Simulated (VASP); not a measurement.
# Si: potential calculation

Si (Imma, 4 atoms in the cell), computed with Kohn-Sham DFT of a periodic cell, LDA, VASP PAW LDA potentials, recommended, no spin polarisation (VASP 6.6.1).

The structure was built on a prototype by a generator; it need not be a known phase.

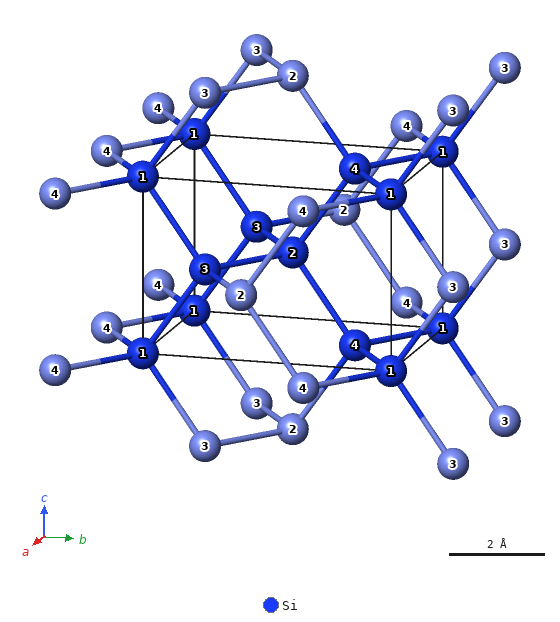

The structure as given in the input (ball-and-stick view of the cell of the calculation, seen slightly off an axis; neighbours outside the cell are drawn fainter; atoms are numbered from 1 in the order of the input).

## Key numbers

```json
{"quantity": "outcome", "value": "converged"}
{"quantity": "space group (tolerance 0.01 Å)", "value": "Imma (74)"}
{"quantity": "electrons treated", "value": "16"}
{"quantity": "free energy", "value": "−23.3100 eV"}
{"quantity": "Fermi energy of the self-consistent step", "value": "5.841 eV"}
{"quantity": "gap on the k-point mesh", "value": "0.55 eV"}
{"quantity": "pressure", "value": "−1.84 GPa"}
{"quantity": "largest force (length of the vector)", "value": "0.002 eV/Å"}
{"quantity": "hardware", "value": "1 thread of Intel Xeon (Sapphire Rapids), 360 GiB of memory available, shared host"}
{"quantity": "wall time", "value": "3.3 s"}
{"quantity": "peak memory", "value": "0.11 GiB"}
```

## INCAR
```
PREC = Accurate
ENCUT = 220
EDIFF = 1E-6
ISMEAR = 0
SIGMA = 0.02
LREAL = False
LASPH = True
NELM = 80
ALGO = Fast
ISIF = 2
LWAVE = False
LCHARG = True
LVHAR = True
```

## KPOINTS
```
regular mesh
0
Gamma
  3 2 3
```

## POSCAR
```
Si                                      
1.0
    3.8596256218      0.0000000000      0.0000000000
    0.0000000000      5.4583349000      0.0000000000
    0.0000000000      0.0000000000      3.8435649349
  Si            
     4
Direct
     0.0000000000000000    0.9997335735227938    0.0000000000000000
     0.5000000000000000    0.4997335735227938    0.5000000000000000
     0.0000000000000000    0.2502664264772062    0.5000000000000000
     0.5000000000000000    0.7502664264772062    0.0000000000000000
```

Command:
```bash
cat potpaw_LDA.64/Si/POTCAR > POTCAR
mpirun -np 1 vasp_std > vasp.out
```

## OSZICAR
```
N       E                     dE             d eps       ncg     rms          rms(c)
DAV:   1     0.821765459833E+01    0.82177E+01   -0.35543E+03   192   0.531E+02
DAV:   2    -0.224761992345E+02   -0.30694E+02   -0.28575E+02   264   0.997E+01
DAV:   3    -0.238525018925E+02   -0.13763E+01   -0.13509E+01   252   0.193E+01
DAV:   4    -0.238707729404E+02   -0.18271E-01   -0.18254E-01   224   0.283E+00
DAV:   5    -0.238711692899E+02   -0.39635E-03   -0.39633E-03   252   0.336E-01    0.843E+00
RMM:   6    -0.234863688508E+02    0.38480E+00   -0.18027E-01   192   0.225E+00    0.509E+00
RMM:   7    -0.233069231702E+02    0.17945E+00   -0.44515E-01   207   0.357E+00    0.302E-01
RMM:   8    -0.233089830810E+02   -0.20599E-02   -0.37505E-02   197   0.130E+00    0.152E-01
RMM:   9    -0.233099740555E+02   -0.99097E-03   -0.12191E-02   216   0.609E-01    0.140E-01
RMM:  10    -0.233100893297E+02   -0.11527E-03   -0.15573E-03   210   0.270E-01    0.129E-01
RMM:  11    -0.233101029308E+02   -0.13601E-04   -0.39653E-04   207   0.141E-01    0.368E-01
RMM:  12    -0.233100487911E+02    0.54140E-04   -0.15177E-04   202   0.818E-02    0.180E-02
RMM:  13    -0.233100496899E+02   -0.89881E-06   -0.18587E-05   216   0.315E-02    0.386E-02
RMM:  14    -0.233100513053E+02   -0.16154E-05   -0.27174E-06   163   0.117E-02    0.483E-02
RMM:  15    -0.233100488947E+02    0.24106E-05   -0.25193E-06   141   0.993E-03    0.860E-03
RMM:  16    -0.233100487222E+02    0.17245E-06   -0.45842E-07   108   0.440E-03
   1 F= -.23310049E+02 E0= -.23310049E+02  d E =-.910453E-14
```

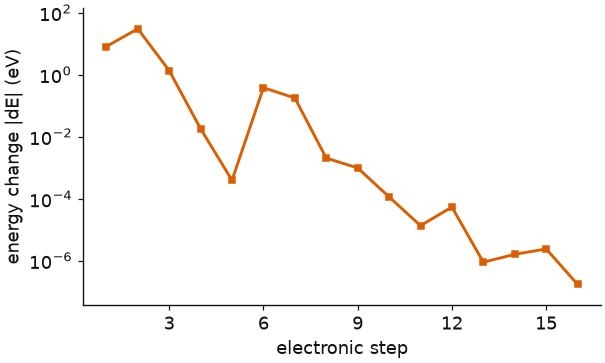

Convergence of the self-consistent field: energy change |dE| against the electronic step. It takes 16 electronic steps. The density is held fixed in the first few steps, and dE rises again when its update begins.

## Parts of OUTCAR
```
PREC = Accurate
   ENCUT = 220
   EDIFF = 1E-6
   ISMEAR = 0
   LREAL = False
   LASPH = True
   NELM = 80
   ISIF = 2

 ion  position               nearest neighbor table
   1  0.000  1.000  0.000-   3 2.36   3 2.36   4 2.36   4 2.36
   2  0.500  0.500  0.500-   4 2.36   4 2.36   3 2.36   3 2.36
   3  0.000  0.250  0.500-   1 2.36   1 2.36   2 2.36   2 2.36
   4  0.500  0.750  0.000-   2 2.36   2 2.36   1 2.36   1 2.36

  LATTYP: Found a simple orthorhombic cell.
 ALAT       =     3.8435649349
 B/A-ratio  =     1.0041785913
 C/A-ratio  =     1.4201229828

  Lattice vectors:

 A1 = (   0.0000000000,   0.0000000000,   3.8435649349)
 A2 = (   3.8596256218,   0.0000000000,   0.0000000000)
 A3 = (   0.0000000000,   5.4583349000,   0.0000000000)

Analysis of symmetry for initial positions (statically):
=====================================================================
 Subroutine PRICEL returns following result:

  LATTYP: Found a body centered orthorhombic cell.
 ALAT       =     3.8435649349
 B/A-ratio  =     1.0041785913
 C/A-ratio  =     1.4201229828

  Lattice vectors:

 A1 = (  -1.9298128109,  -2.7291674500,  -1.9217824675)
 A2 = (   1.9298128109,  -2.7291674500,   1.9217824675)
 A3 = (  -1.9298128109,   2.7291674500,   1.9217824675)

   2 primitive cells build up your supercell.

 Routine SETGRP: Setting up the symmetry group for a
 simple orthorhombic supercell.

 Subroutine GETGRP returns: Found  8 space group operations
 (whereof  4 operations were pure point group operations)
 out of a pool of  8 trial point group operations.

The static configuration has the point symmetry C_2v.
 The point group associated with its full space group is D_2h.

Analysis of symmetry for dynamics (positions and initial velocities):
=====================================================================
 Subroutine PRICEL returns following result:

  LATTYP: Found a body centered orthorhombic cell.
 ALAT       =     3.8435649349
 B/A-ratio  =     1.0041785913
 C/A-ratio  =     1.4201229828

  Lattice vectors:

 A1 = (  -1.9298128109,  -2.7291674500,  -1.9217824675)
 A2 = (   1.9298128109,  -2.7291674500,   1.9217824675)
 A3 = (  -1.9298128109,   2.7291674500,   1.9217824675)

   2 primitive cells build up your supercell.

 Routine SETGRP: Setting up the symmetry group for a
 simple orthorhombic supercell.

 Subroutine GETGRP returns: Found  8 space group operations
 (whereof  4 operations were pure point group operations)
 out of a pool of  8 trial point group operations.

The dynamic configuration has the point symmetry C_2v.
 The point group associated with its full space group is D_2h.

 Subroutine INISYM returns: Found  8 space group operations
 (whereof  4 operations are pure point group operations),
 and found     2 'primitive' translations

----------------------------------------------------------------------------------------

                                     Primitive cell

  volume of cell :      40.4864

  direct lattice vectors                    reciprocal lattice vectors
    -1.929812811 -2.729167450 -1.921782467    -0.259092487 -0.183206054  0.000000000
     1.929812811 -2.729167450  1.921782467    -0.000000000 -0.183206054  0.260175128
    -1.929812811  2.729167450  1.921782467    -0.259092487  0.000000000  0.260175128

  length of vectors
     3.855616722  3.855616722  3.855616722     0.317322194  0.318206781  0.367178450

  position of ions in fractional coordinates (direct lattice)
     0.000266426  0.000266426  0.000000000
     0.749733574  0.249733574  0.500000000

  ion indices of the primitive-cell ions
   primitive index   ion index
                 1           1
                 2           4

----------------------------------------------------------------------------------------

 KPOINTS: regular mesh

Automatic generation of k-mesh.
 Grid dimensions read from file:
 generate k-points for:    3    2    3

 Generating k-lattice:

  Cartesian coordinates                     Fractional coordinates (reciprocal lattice)
     0.086364162  0.000000000  0.000000000     0.333333333  0.000000000  0.000000000
     0.000000000  0.091603027  0.000000000     0.000000000  0.500000000  0.000000000
     0.000000000  0.000000000  0.086725043     0.000000000  0.000000000  0.333333333

  Length of vectors
     0.086364162  0.091603027  0.086725043

  Shift w.r.t. Gamma in fractional coordinates (k-lattice)
     0.000000000  0.000000000  0.000000000

 Subroutine IBZKPT returns following result:
 ===========================================

 Found      8 irreducible k-points:

 Following reciprocal coordinates:
            Coordinates               Weight
  0.000000  0.000000  0.000000      1.000000
  0.333333  0.000000  0.000000      2.000000
  0.000000  0.500000  0.000000      1.000000
  0.333333  0.500000  0.000000      2.000000
  0.000000  0.000000  0.333333      2.000000
  0.333333  0.000000  0.333333      4.000000
  0.000000  0.500000  0.333333      2.000000
  0.333333  0.500000  0.333333      4.000000
   k-points           NKPTS =      8   k-points in BZ     NKDIM =      8   number of bands    NBANDS=     12
   number of dos      NEDOS =    301   number of ions     NIONS =      4
   total plane-waves  NPLWV =  11200
   dimension x,y,z NGX =    20 NGY =   28 NGZ =   20
   dimension x,y,z NGXF=    40 NGYF=   56 NGZF=   40
   ions per type =               4
   NGX,Y,Z   is equivalent  to a cutoff of   8.61,  8.53,  8.65 a.u.
   NGXF,Y,Z  is equivalent  to a cutoff of  17.23, 17.06, 17.30 a.u.
 SYSTEM =  unknown system
   PREC   = accura    normal or accurate (medium, high low for compatibility)
   ISTART =      0    job   : 0-new  1-cont  2-samecut
   ICHARG =      2    charge: 1-file 2-atom 10-const
   ISPIN  =      1    spin polarized calculation?
   LNONCOLLINEAR =      F non collinear calculations
   LSORBIT =      F    spin-orbit coupling
   LASPH  =      T    aspherical Exc in radial PAW
   ENCUT  =  220.0 eV  16.17 Ry    4.02 a.u.   4.67  6.60  4.65*2*pi/ulx,y,z
   NELM   =     80;   NELMIN=  2; NELMDL= -5     # of ELM steps
   EDIFF  = 0.1E-05   stopping-criterion for ELM
   LREAL  =      F    real-space projection
   EDIFFG = 0.1E-04   stopping-criterion for IOM
   NSW    =      0    number of steps for IOM
   IBRION =     -1    ionic relax: 0-MD 1-quasi-New 2-CG
   NFREE  =      0    steps in history (QN), initial steepest desc. (CG)
   ISIF   =      2    stress and relaxation
   ISYM   =      2    0-nonsym 1-usesym 2-fastsym
   POTIM  = 0.5000    time-step for ionic-motion
   TEBEG  =    0.0;   TEEND  =   0.0 temperature during run
   PSTRESS=    0.0 pullay stress
   NELECT =      16.0000    total number of electrons
   NUPDOWN=      -1.0000    fix difference up-down
   EMIN   =  10.00;   EMAX   =-10.00  energy-range for DOS
   EFERMI =   0.00;   METHOD = LEGACY
   ISMEAR =     0;   SIGMA  =   0.02  broadening in eV -4-tet -1-fermi 0-gaus
   EFERMI_NEDOS =   21; number of points for ismear=-14 and -15
   IALGO  =     68    algorithm
   IMIX   =      4    mixing-type and parameters
     AMIX     =   0.40;   BMIX     =  1.00
     AMIX_MAG =   1.60;   BMIX_MAG =  1.00
  volume/ion in A,a.u.               =      20.24       136.61
  Fermi-wavevector in a.u.,A,eV,Ry     =   0.953531  1.801913 12.370716  0.909222
  Thomas-Fermi vector in A             =   2.082195
   LORBIT       =      0    0 simple, 1 ext, 2 COOP (PROOUT), +10 PAW based schemes
   GGA     = CA    functional components
   LHFCALC =     F    Hartree Fock is set to
   AEXX    =    0.0000 exact exchange contribution
   IVDW    =     0    specifies the selected vdW correction
   LEPSILON=     F    determine dielectric tensor
   LRPA    =     F    only Hartree local field effects (RPA)
 non-spin polarized calculation
 RMM-DIIS sequential band-by-band and
 Gauss-broadening in eV      SIGMA  =   0.02
  energy-cutoff  :      220.00
  volume of cell :       80.97
 maximum number of plane-waves:       609
 NGX is ok and might be reduce to    20
   NGX =  9   NGY = 13   NGZ =  9

 number of electron      15.9999982 magnetization

 Free energy of the ion-electron system (eV)
  ---------------------------------------------------
  ext. energy  EPLUGINS =         0.00000000
  ---------------------------------------------------
  free energy    TOTEN  =       -23.31004872 eV

  energy without entropy =      -23.31004872  energy(sigma->0) =      -23.31004872

 E-fermi :   5.8407     XC(G=0):  -9.5525     alpha+bet :-11.9549

 val. band max:        5.7408365735   @ k =   0.0000   0.0000   0.0000
 cond. band min:       6.2937909350   @ k =   0.0000   0.0000   0.0000
 fundamental gap:      0.5529543615
 Fermi energy:         5.8407470236

 k-point     1 :       0.0000    0.0000    0.0000
  band No.  band energies     occupation
      1      -6.1966      2.00000
      2      -2.1035      2.00000
      3      -2.0872      2.00000
      4       2.8536      2.00000
      5       2.9071      2.00000
      6       5.6965      2.00000
      7       5.7037      2.00000
      8       5.7408      2.00000
      9       6.2938      0.00000
     10       6.3552      0.00000
     11       8.1993      0.00000
     12       8.2201      0.00000

 k-point     2 :       0.3333    0.0000    0.0000
  band No.  band energies     occupation
      1      -5.2579      2.00000
      2      -2.9705      2.00000
      3      -1.0520      2.00000
      4       1.2818      2.00000
      5       1.9699      2.00000
      6       3.2713      2.00000
      7       3.6424      2.00000
      8       5.1784      2.00000
      9       7.2122      0.00000
     10       8.6677      0.00000
     11       9.2319      0.00000
     12       9.4715      0.00000

 k-point     3 :       0.0000    0.5000    0.0000
  band No.  band energies     occupation
      1      -5.1257      2.00000
      2      -5.1257      2.00000
      3       2.1628      2.00000
      4       2.1628      2.00000
      5       3.8123      2.00000
      6       3.8123      2.00000
      7       3.8624      2.00000
      8       3.8624      2.00000
      9       6.7516      0.00000
     10       6.7516      0.00000
     11       8.7341      0.00000
     12       8.7341      0.00000

 k-point     4 :       0.3333    0.5000    0.0000
  band No.  band energies     occupation
      1      -4.3389      2.00000
      2      -4.3389      2.00000
      3      -0.3934      2.00000
      4      -0.3934      2.00000
      5       4.1209      2.00000
      6       4.1209      2.00000
      7       4.3419      2.00000
      8       4.3419      2.00000
      9       7.7341      0.00000
     10       7.7341      0.00000
     11       8.8984      0.00000
     12       8.8984      0.00000

 k-point     5 :       0.0000    0.0000    0.3333
  band No.  band energies     occupation
      1      -5.2486      2.00000
      2      -2.9407      2.00000
      3      -1.0597      2.00000
      4       1.2879      2.00000
      5       1.9860      2.00000
      6       3.2873      2.00000
      7       3.5978      2.00000
      8       5.1471      2.00000
      9       7.1597      0.00000
     10       8.6132      0.00000
     11       9.1944      0.00000
     12       9.4435      0.00000

 k-point     6 :       0.3333    0.0000    0.3333
  band No.  band energies     occupation
      1      -4.3056      2.00000
      2      -1.9745      2.00000
      3      -1.9539      2.00000
      4       0.6990      2.00000
      5       2.0561      2.00000
      6       2.0581      2.00000
      7       3.2904      2.00000
      8       3.2947      2.00000
      9       6.3341      0.00000
     10       7.6025      0.00000
     11       8.3645      0.00000
     12       8.3743      0.00000

 k-point     7 :       0.0000    0.5000    0.3333
  band No.  band energies     occupation
      1      -4.3273      2.00000
      2      -4.3273      2.00000
      3      -0.3743      2.00000
      4      -0.3743      2.00000
      5       4.1053      2.00000
      6       4.1053      2.00000
      7       4.3014      2.00000
      8       4.3014      2.00000
      9       7.6920      0.00000
     10       7.6920      0.00000
     11       8.9051      0.00000
     12       8.9051      0.00000

 k-point     8 :       0.3333    0.5000    0.3333
  band No.  band energies     occupation
      1      -3.4849      2.00000
      2      -3.4849      2.00000
      3      -0.4970      2.00000
      4      -0.4970      2.00000
      5       1.5537      2.00000
      6       1.5537      2.00000
      7       3.6311      2.00000
      8       3.6311      2.00000
      9       8.1347      0.00000
     10       8.1347      0.00000
     11      10.2600      0.00000
     12      10.2600      0.00000

------------------------ aborting loop because EDIFF is reached ----------------------------------------

  FORCE on cell =-STRESS in cart. coord.  units (eV):
  Direction    XX          YY          ZZ          XY          YZ          ZX
  --------------------------------------------------------------------------------------
  -------------------------------------------------------------------------------------
  Total       -0.3327608     -2.4631670      0.0038386      0.0000000      0.0000000      0.0000000
  in kB       -6.5842015    -48.7376805      0.0759526      0.0000000      0.0000000      0.0000000
  external PRESSURE =     -18.4153098 kB  Pullay stress =       0.0000000 kB

 VOLUME and BASIS-vectors are now :
 -----------------------------------------------------------------------------
  energy-cutoff  :      220.00
  volume of cell :       80.97
      direct lattice vectors                 reciprocal lattice vectors
     3.859625622  0.000000000  0.000000000     0.259092487  0.000000000  0.000000000
     0.000000000  5.458334900  0.000000000     0.000000000  0.183206054  0.000000000
     0.000000000  0.000000000  3.843564935     0.000000000  0.000000000  0.260175128

 POSITION                                       TOTAL-FORCE (eV/Angst)
 -----------------------------------------------------------------------------------
      0.00000      5.45688      0.00000         0.000000      0.001687      0.000000
      1.92981      2.72771      1.92178         0.000000      0.001687      0.000000
      0.00000      1.36604      1.92178         0.000000     -0.001687     -0.000000
      1.92981      4.09521      0.00000         0.000000     -0.001687     -0.000000
 -----------------------------------------------------------------------------------
    total drift:                               -0.000000      0.000000      0.000000

  FREE ENERGIE OF THE ION-ELECTRON SYSTEM (eV)
  ---------------------------------------------------
  free  energy   TOTEN  =       -23.3100487222 eV

  energy  without entropy=      -23.3100487222  energy(sigma->0) =      -23.31004872
```

## CONTCAR
```
Si
   1.00000000000000
     3.8596256217999998    0.0000000000000000    0.0000000000000000
     0.0000000000000000    5.4583348999999997    0.0000000000000000
     0.0000000000000000    0.0000000000000000    3.8435649348999998
  Si
     4
Direct
     0.0000000000000000    0.9997335735227963    0.0000000000000000
     0.5000000000000000    0.4997335735227963    0.5000000000000000
     0.0000000000000000    0.2502664264772037    0.5000000000000000
     0.5000000000000000    0.7502664264772037    0.0000000000000000

  0.00000000E+00  0.00000000E+00  0.00000000E+00
  0.00000000E+00  0.00000000E+00  0.00000000E+00
  0.00000000E+00  0.00000000E+00  0.00000000E+00
  0.00000000E+00  0.00000000E+00  0.00000000E+00
```
